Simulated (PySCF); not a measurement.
Run report: C₄H₇NSi, geometry relaxation

C₄H₇NSi, computed with PBE0-D3(BJ)/def2-SVP geometry optimisation, gas phase (PySCF 2.14.0).

It belongs to a series of runs on one base structure; here: constitutional isomer.

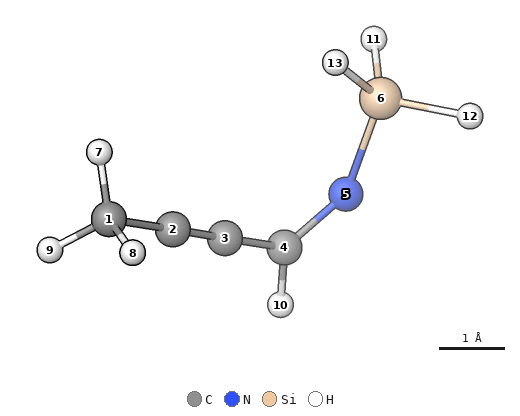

The input geometry (ball-and-stick view, seen at a tilt; atoms are numbered from 1 in the order of the input). Bond lengths as drawn: C–C 1.22 to 1.48 Å, C–H 1.07 to 1.09 Å, C–N 1.29 Å, H–Si 1.45 to 1.46 Å and N–Si 1.71 Å.

The input
```
{"job": {"xc": "PBE0", "basis": "def2-SVP", "d3": "d3bj", "grid": 1, "shake": 0.01, "kind": "geom"}, "charge": 0, "multiplicity": 1}
C      2.805030    -0.360480     0.200530
C      1.499690     0.260150    -0.094940
C      0.426080     0.779630    -0.353460
C     -0.786190     1.352590    -0.623660
N     -1.946480     0.822170    -0.414090
Si    -2.485790    -0.657400     0.248320
H      2.715770    -1.422940     0.156510
H      3.124520    -0.036880     1.189960
H      3.526230     0.004780    -0.507570
H     -0.790350     2.346220    -1.057200
H     -3.262070    -1.244040    -0.839490
H     -3.317240    -0.244520     1.378370
H     -1.503380    -1.616150     0.706390
```

The first line tells a small driver script what to run in PySCF; the rest is the geometry in Å.

Machine: 1 CPU thread, shared host.

Launch command:
```bash
OMP_NUM_THREADS=1 python <driver script> task.json out
```

Log
```
step   0  E = -500.17744470  max force = 0.070921
step   1  E = -500.18662667  max force = 0.011951
step   2  E = -500.18693615  max force = 0.009651
step   3  E = -500.18723403  max force = 0.005119
step   4  E = -500.18748022  max force = 0.001052
step   5  E = -500.18751137  max force = 0.000870
step   6  E = -500.18753161  max force = 0.000613
step   7  E = -500.18753651  max force = 0.000552
step   8  E = -500.18754138  max force = 0.000570
step   9  E = -500.18754353  max force = 0.000510
step  10  E = -500.18754500  max force = 0.000422
optimisation converged
```

Trajectory as extended XYZ (Å, eV, eV/Å), 11 frames, from step=0 to step=10
```
13
Properties=species:S:1:pos:R:3:forces:R:3 step=0 energy=-13610.52153
C     2.8050   -0.3605    0.2005   -1.5707   1.4460   0.0539
C     1.4997    0.2601   -0.0949    0.3032  -0.1293   0.0192
C     0.4261    0.7796   -0.3535    2.7743  -1.2856   0.6716
C    -0.7862    1.3526   -0.6237   -3.6469  -0.0669  -0.0641
N    -1.9465    0.8222   -0.4141    1.3880   1.3786  -0.5266
Si   -2.4858   -0.6574    0.2483   -0.2504   0.2777  -0.1197
H     2.7158   -1.4229    0.1565    0.1016  -1.1892   0.0091
H     3.1245   -0.0369    1.1900    0.1727  -0.0713   0.4282
H     3.5262    0.0048   -0.5076    0.7156   0.1074  -0.6240
H    -0.7903    2.3462   -1.0572    0.1991   0.7255  -0.3277
H    -3.2621   -1.2440   -0.8395   -0.4787  -0.4378  -0.3338
H    -3.3172   -0.2445    1.3784   -0.4559  -0.0428   0.4743
H    -1.5034   -1.6161    0.7064    0.7481  -0.7124   0.3397
13
Properties=species:S:1:pos:R:3:forces:R:3 step=1 energy=-13610.77138
C     2.8407   -0.4182   -0.0281    0.0360  -0.1371  -0.1019
C     1.5461    0.1970   -0.2459    0.1211  -0.1463   0.1471
C     0.4453    0.6908   -0.3816   -0.6145   0.2461  -0.3208
C    -0.8234    1.3550   -0.6193    0.6076   0.0603   0.3781
N    -1.9783    0.9803   -0.2638   -0.2956  -0.2270  -0.1420
Si   -2.5569   -0.5029    0.4569    0.0662  -0.1525   0.0607
H     2.7727   -1.5226   -0.0822    0.0202   0.2299  -0.0023
H     3.2256   -0.1522    0.9687    0.0142  -0.0110   0.0146
H     3.5746   -0.0731   -0.7764   -0.0461  -0.0624   0.0601
H    -0.7215    2.3371   -1.1206    0.0390  -0.0183  -0.0692
H    -3.4079   -1.1927   -0.5637    0.0614   0.0742   0.0139
H    -3.4228   -0.1441    1.6180    0.0414   0.0435  -0.0051
H    -1.5017   -1.4735    0.9212   -0.0508   0.1006  -0.0332
13
Properties=species:S:1:pos:R:3:forces:R:3 step=2 energy=-13610.77980
C     2.7495   -0.4588   -0.0191   -0.0119  -0.0259  -0.0310
C     1.4780    0.1993   -0.2488   -0.0429  -0.0287   0.1037
C     0.3962    0.7343   -0.3991    0.1624   0.3473  -0.2512
C    -0.8421    1.4358   -0.6292    0.3040  -0.4963   0.2705
N    -1.9827    0.9946   -0.2953   -0.3478   0.2826  -0.1442
Si   -2.4493   -0.5092    0.4576    0.0091  -0.0858   0.0272
H     2.6497   -1.5523   -0.1056    0.0097   0.0124   0.0014
H     3.1214   -0.2338    0.9931   -0.0022  -0.0035   0.0003
H     3.5103   -0.1224   -0.7403   -0.0056  -0.0057   0.0000
H    -0.7419    2.4204   -1.1272   -0.0684  -0.0421   0.0255
H    -3.2146   -1.2852   -0.5627   -0.0036   0.0084  -0.0051
H    -3.3578   -0.1783    1.5930    0.0124   0.0155   0.0052
H    -1.3245   -1.3633    0.9666   -0.0153   0.0217  -0.0024
13
Properties=species:S:1:pos:R:3:forces:R:3 step=3 energy=-13610.78791
C     2.7939   -0.4487   -0.0408   -0.0197   0.0980   0.0074
C     1.5119    0.1959   -0.2506   -0.1401   0.0413   0.0635
C     0.4221    0.7203   -0.3915    0.1797  -0.1315   0.1351
C    -0.8297    1.3915   -0.5862   -0.1353   0.0380  -0.2632
N    -1.9991    0.9768   -0.3082    0.1732   0.1572   0.0578
Si   -2.5084   -0.5037    0.4612   -0.0163  -0.0353  -0.0052
H     2.7107   -1.5361   -0.1571   -0.0163  -0.1447  -0.0063
H     3.1660   -0.2471    0.9765   -0.0157   0.0056  -0.0083
H     3.5480   -0.0857   -0.7533    0.0335   0.0360  -0.0376
H    -0.7239    2.3774   -1.0791   -0.0262   0.0506   0.0258
H    -3.2272   -1.2954   -0.5764   -0.0476  -0.0520  -0.0100
H    -3.4595   -0.1250    1.5446   -0.0123  -0.0194   0.0156
H    -1.4123   -1.3392    1.0441    0.0429  -0.0439   0.0256
13
Properties=species:S:1:pos:R:3:forces:R:3 step=4 energy=-13610.79461
C     2.7782   -0.4526   -0.0249    0.0068   0.0105  -0.0133
C     1.5020    0.2003   -0.2412   -0.0232  -0.0369   0.0541
C     0.4181    0.7296   -0.3943    0.0053   0.0364  -0.0451
C    -0.8326    1.4028   -0.6127    0.0349  -0.0021   0.0149
N    -1.9936    0.9916   -0.3030   -0.0269   0.0337  -0.0425
Si   -2.4881   -0.5045    0.4539    0.0108  -0.0378   0.0275
H     2.6851   -1.5454   -0.1195   -0.0039  -0.0041  -0.0001
H     3.1541   -0.2334    0.9869    0.0038  -0.0045   0.0016
H     3.5329   -0.1060   -0.7475   -0.0009   0.0001  -0.0020
H    -0.7331    2.3877   -1.1096   -0.0044   0.0039   0.0026
H    -3.2632   -1.2736   -0.5644   -0.0017   0.0052   0.0046
H    -3.3906   -0.1478    1.5863   -0.0011  -0.0011   0.0027
H    -1.3768   -1.3676    0.9733    0.0003  -0.0035  -0.0049
13
Properties=species:S:1:pos:R:3:forces:R:3 step=5 energy=-13610.79545
C     2.7639   -0.4603   -0.0187    0.0053   0.0071  -0.0065
C     1.4927    0.2015   -0.2373   -0.0194  -0.0291   0.0368
C     0.4142    0.7393   -0.3987    0.0376   0.0384  -0.0447
C    -0.8347    1.4134   -0.6205    0.0075  -0.0166   0.0331
N    -1.9945    0.9982   -0.3097   -0.0281   0.0236  -0.0349
Si   -2.4713   -0.5034    0.4517    0.0066  -0.0197   0.0192
H     2.6628   -1.5525   -0.1140   -0.0018  -0.0009  -0.0004
H     3.1402   -0.2448    0.9940    0.0018  -0.0037  -0.0002
H     3.5221   -0.1186   -0.7399   -0.0016  -0.0013  -0.0012
H    -0.7376    2.3986   -1.1171   -0.0030  -0.0020   0.0013
H    -3.2538   -1.2756   -0.5583   -0.0031   0.0036   0.0018
H    -3.3628   -0.1543    1.5952    0.0007   0.0010   0.0005
H    -1.3486   -1.3604    0.9563   -0.0026  -0.0005  -0.0049
13
Properties=species:S:1:pos:R:3:forces:R:3 step=6 energy=-13610.79601
C     2.7495   -0.4703   -0.0101    0.0037   0.0015  -0.0002
C     1.4844    0.2020   -0.2313   -0.0072  -0.0154   0.0093
C     0.4135    0.7511   -0.4048    0.0315   0.0158  -0.0193
C    -0.8355    1.4236   -0.6289   -0.0312   0.0028   0.0225
N    -1.9957    1.0064   -0.3190    0.0062  -0.0172  -0.0130
Si   -2.4553   -0.5005    0.4480   -0.0012   0.0099   0.0040
H     2.6385   -1.5616   -0.1061    0.0007   0.0025  -0.0004
H     3.1267   -0.2591    1.0031   -0.0004  -0.0014  -0.0009
H     3.5113   -0.1348   -0.7305   -0.0015  -0.0024   0.0003
H    -0.7413    2.4085   -1.1263    0.0028  -0.0020   0.0013
H    -3.2561   -1.2712   -0.5485   -0.0017   0.0034   0.0003
H    -3.3258   -0.1564    1.6093    0.0015   0.0023   0.0001
H    -1.3216   -1.3567    0.9282   -0.0033   0.0001  -0.0039
13
Properties=species:S:1:pos:R:3:forces:R:3 step=7 energy=-13610.79614
C     2.7474   -0.4739   -0.0071    0.0014  -0.0003   0.0008
C     1.4837    0.2007   -0.2296   -0.0032  -0.0069  -0.0006
C     0.4157    0.7538   -0.4076    0.0133   0.0030  -0.0042
C    -0.8342    1.4253   -0.6314   -0.0267   0.0115   0.0111
N    -1.9947    1.0081   -0.3223    0.0167  -0.0284  -0.0029
Si   -2.4539   -0.4985    0.4467   -0.0035   0.0184  -0.0035
H     2.6343   -1.5649   -0.1033    0.0009   0.0014  -0.0001
H     3.1245   -0.2637    1.0063   -0.0007  -0.0003  -0.0005
H     3.5103   -0.1400   -0.7271   -0.0006  -0.0015   0.0004
H    -0.7405    2.4103   -1.1288    0.0031  -0.0003   0.0010
H    -3.2674   -1.2635   -0.5437   -0.0014   0.0023   0.0000
H    -3.3127   -0.1519    1.6160    0.0021   0.0021   0.0009
H    -1.3201   -1.3608    0.9151   -0.0013  -0.0009  -0.0023
13
Properties=species:S:1:pos:R:3:forces:R:3 step=8 energy=-13610.79627
C     2.7467   -0.4797   -0.0026   -0.0022  -0.0029   0.0013
C     1.4846    0.1969   -0.2279    0.0039   0.0056  -0.0115
C     0.4204    0.7554   -0.4119   -0.0161  -0.0108   0.0141
C    -0.8304    1.4267   -0.6350   -0.0014   0.0149  -0.0038
N    -1.9908    1.0095   -0.3267    0.0152  -0.0293   0.0047
Si   -2.4555   -0.4940    0.4444   -0.0044   0.0210  -0.0091
H     2.6321   -1.5706   -0.0979    0.0003  -0.0012   0.0003
H     3.1227   -0.2693    1.0112   -0.0004   0.0008   0.0002
H     3.5111   -0.1481   -0.7220    0.0008   0.0000   0.0002
H    -0.7366    2.4117   -1.1323    0.0015   0.0028   0.0010
H    -3.2954   -1.2443   -0.5352   -0.0006   0.0008   0.0003
H    -3.2905   -0.1401    1.6287    0.0022   0.0006   0.0023
H    -1.3259   -1.3731    0.8904    0.0013  -0.0023   0.0000
13
Properties=species:S:1:pos:R:3:forces:R:3 step=9 energy=-13610.79633
C     2.7474   -0.4844    0.0004   -0.0036  -0.0039   0.0014
C     1.4860    0.1928   -0.2276    0.0082   0.0113  -0.0143
C     0.4239    0.7544   -0.4145   -0.0262  -0.0141   0.0188
C    -0.8264    1.4269   -0.6376    0.0161   0.0100  -0.0065
N    -1.9868    1.0103   -0.3295    0.0046  -0.0151   0.0020
Si   -2.4588   -0.4896    0.4425   -0.0024   0.0121  -0.0064
H     2.6325   -1.5753   -0.0937   -0.0005  -0.0019   0.0003
H     3.1220   -0.2729    1.0145    0.0000   0.0006   0.0003
H     3.5129   -0.1539   -0.7184    0.0010   0.0004   0.0002
H    -0.7317    2.4122   -1.1343    0.0000   0.0027   0.0009
H    -3.3204   -1.2263   -0.5284   -0.0006   0.0002   0.0005
H    -3.2738   -0.1290    1.6387    0.0016  -0.0003   0.0023
H    -1.3346   -1.3843    0.8710    0.0017  -0.0020   0.0006
13
Properties=species:S:1:pos:R:3:forces:R:3 step=10 energy=-13610.79637
C     2.7484   -0.4895    0.0027   -0.0031  -0.0039   0.0014
C     1.4878    0.1883   -0.2277    0.0089   0.0128  -0.0119
C     0.4268    0.7517   -0.4156   -0.0211  -0.0125   0.0156
C    -0.8218    1.4270   -0.6395    0.0217   0.0020  -0.0037
N    -1.9827    1.0117   -0.3319   -0.0071   0.0046  -0.0048
Si   -2.4629   -0.4842    0.4404    0.0006  -0.0019   0.0006
H     2.6332   -1.5804   -0.0901   -0.0010  -0.0017   0.0001
H     3.1215   -0.2767    1.0170    0.0004  -0.0003   0.0002
H     3.5151   -0.1602   -0.7153    0.0007  -0.0001   0.0000
H    -0.7250    2.4124   -1.1355   -0.0005   0.0014   0.0007
H    -3.3448   -1.2075   -0.5220   -0.0007   0.0005   0.0005
H    -3.2586   -0.1174    1.6479    0.0005  -0.0004   0.0013
H    -1.3448   -1.3942    0.8529    0.0007  -0.0005   0.0000
```

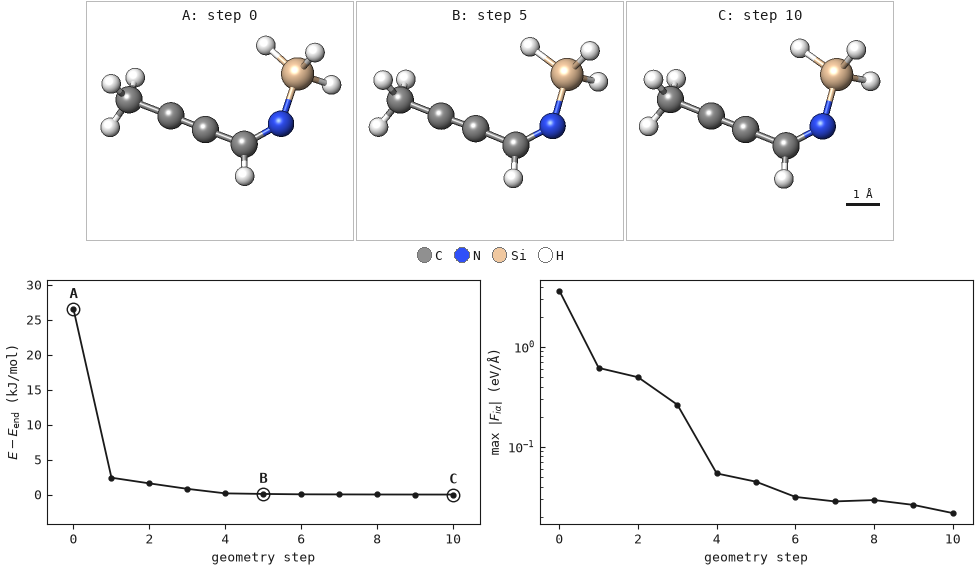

Frames of the relaxation (ball-and-stick view, seen at a tilt) above the curves, on which the letters mark them (steps are counted from 0).

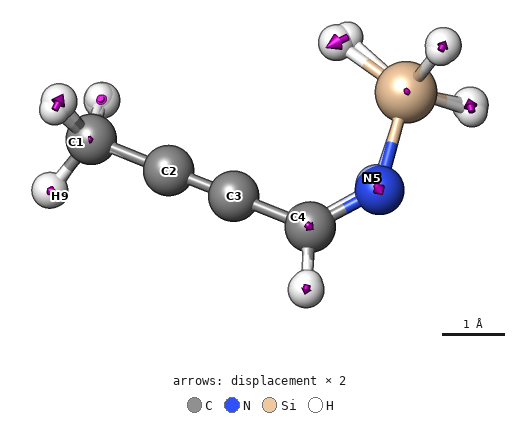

Start (faint) and end (solid) with the displacements as pink arrows, magnified 2 times (ball-and-stick view, seen at a tilt). The two geometries are laid on each other by the best rigid fit. The largest move after the best rigid fit is that of H13, 0.22 Å. Largest moves by element: H 0.22 Å, N 0.11 Å, C 0.08 Å, Si 0.04 Å. Among the contacts that change: C3–C4 1.368 → 1.437 Å, Si6–H13 1.447 → 1.500 Å, N5–Si6 1.708 → 1.751 Å, C1–H7 1.067 → 1.101 Å. Among the angles that change: C4–N5–Si6 134.5° → 129.5°, N5–Si6–H11 103.1° → 107.0°, H11–Si6–H12 112.8° → 109.0°. Over 10 geometry steps the energy falls by 26.5 kJ/mol. Largest force component: 3.6 eV/Å at the start, 0.022 eV/Å at the end. (Atoms are counted from 1 in the order of the input.)

Key numbers

- outcome: converged
- total energy: −500.187545 hartree
- dipole moment: 3.19 D
- point group: C1
- wall time: 62 s
- peak memory: 0.52 GiB

Hardware: one thread of Arm Neoverse V1. The machine was shared with other jobs.
